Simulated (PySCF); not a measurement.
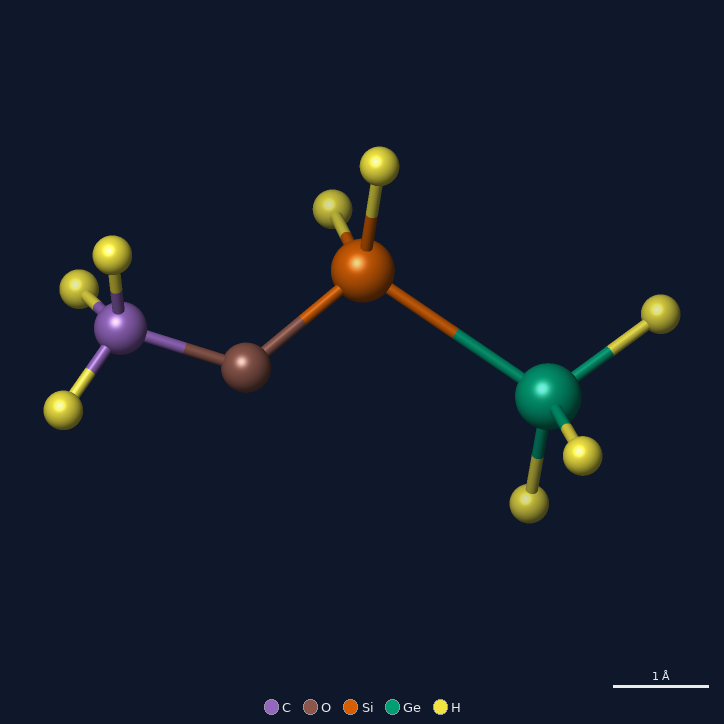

The picture shows a molecular structure as a ball-and-stick model.

The computed structure is the end point of a PBE0-D3(BJ)/def2-SVP optimisation. No frequency run is at hand to confirm it as a minimum.

What is the molecular formula?

Answer. CH8GeOSi, 12 atoms: 1 carbon, 8 hydrogen, 1 germanium, 1 oxygen and 1 silicon.

Name some functional groups or characteristic bonds that it holds.

Answer. Among them: Si–H bond, Si–O bond.

More results for the same structure follow; atom numbers are the same in all pictures, views and colours differ.

Dipole moment

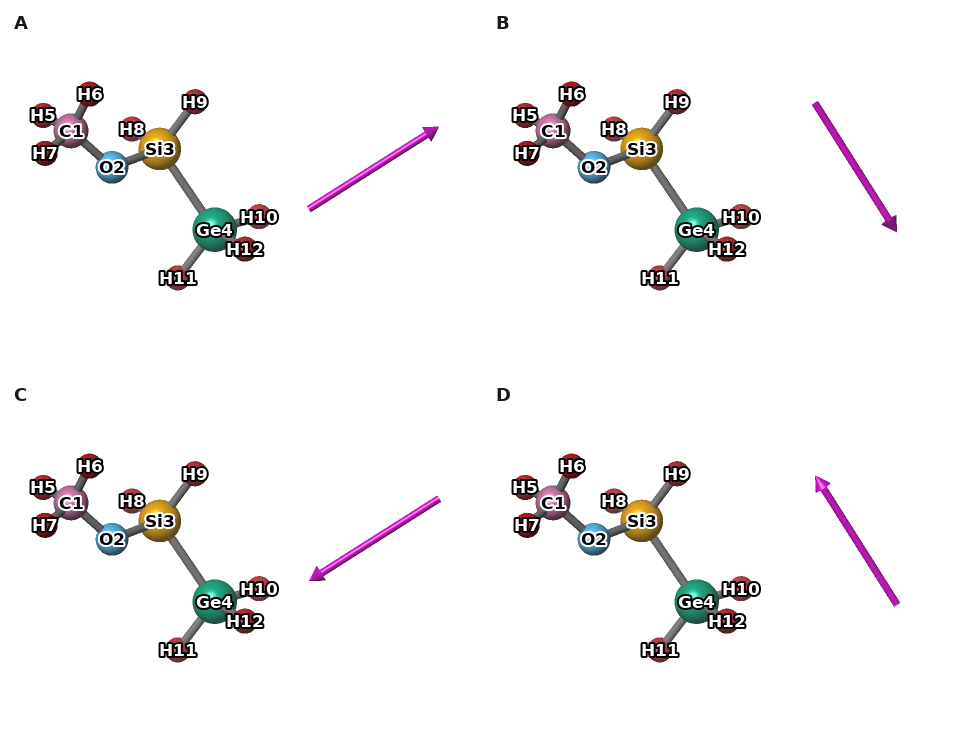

The same molecule four times, each with an arrow. No frequency run is at hand to confirm it as a minimum. Method: PBE0/def2-TZVPD, gas phase (PySCF 2.14.0).

Which arrow points along the dipole moment, from the negative to the positive end?

Answer. D. The dipole moment is 1.10 D; it points from the side of H11, H12 to the side of H5, H6 (the outermost atoms at the two ends).

Polarisability

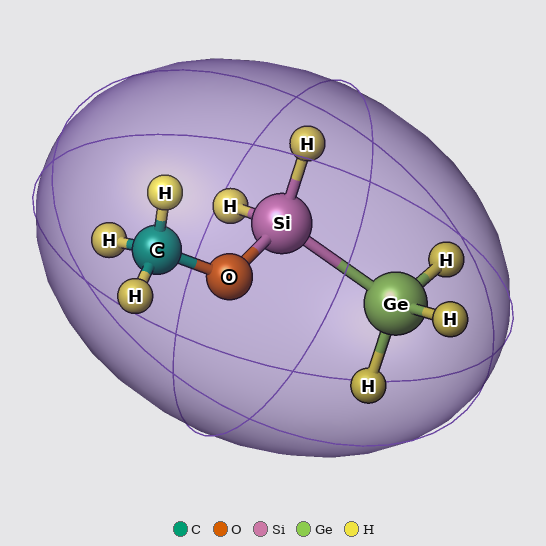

The ellipsoid shows the static dipole polarisability: its half-axes are proportional to the principal values. No frequency run is at hand to confirm it as a minimum. Method: PBE0/def2-TZVPD (PySCF 2.14.0).

How large and how anisotropic is the polarisability?

Answer. Principal values 70.7, 73.7, 99.2 bohr³; mean 81.2 bohr³ (12.03 Å³); anisotropy 27.1 bohr³, so the longest axis is 1.40 times the shortest.

Excitation

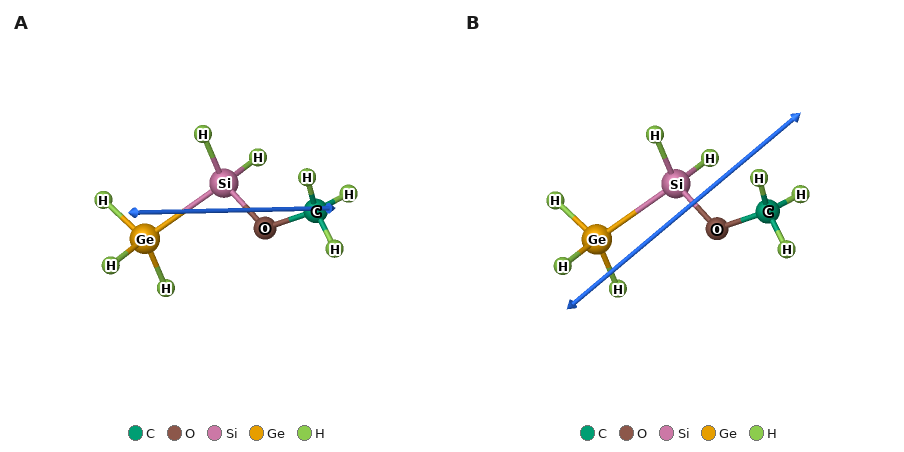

The double arrows show the directions of two transition dipoles from the ground state (lengths mean nothing). No frequency run is at hand to confirm it as a minimum. Method: TDDFT PBE0/def2-TZVPD, vertical, gas phase, core orbitals frozen in the response (PySCF 2.14.0).

One belongs to singlet state 6 and one to singlet state 7. Which is which?

Answer. A: state 7, 7.49 eV (165 nm), oscillator strength 0.034, mainly HOMO → LUMO+3 (weight 0.71).
B: state 6, 7.45 eV (166 nm), oscillator strength 0.34, mainly HOMO → LUMO+2 (weight 0.81).

Wall-clock times with 12 atoms in the input: TDDFT PBE0/def2-TZVPD, 46 s; PBE0-D3(BJ)/def2-SVP geometry optimisation, 1.9 min. They ran on one thread of Arm Neoverse V2. The times give a sense of scale, and aren't a controlled comparison. The hosts were shared with other jobs.
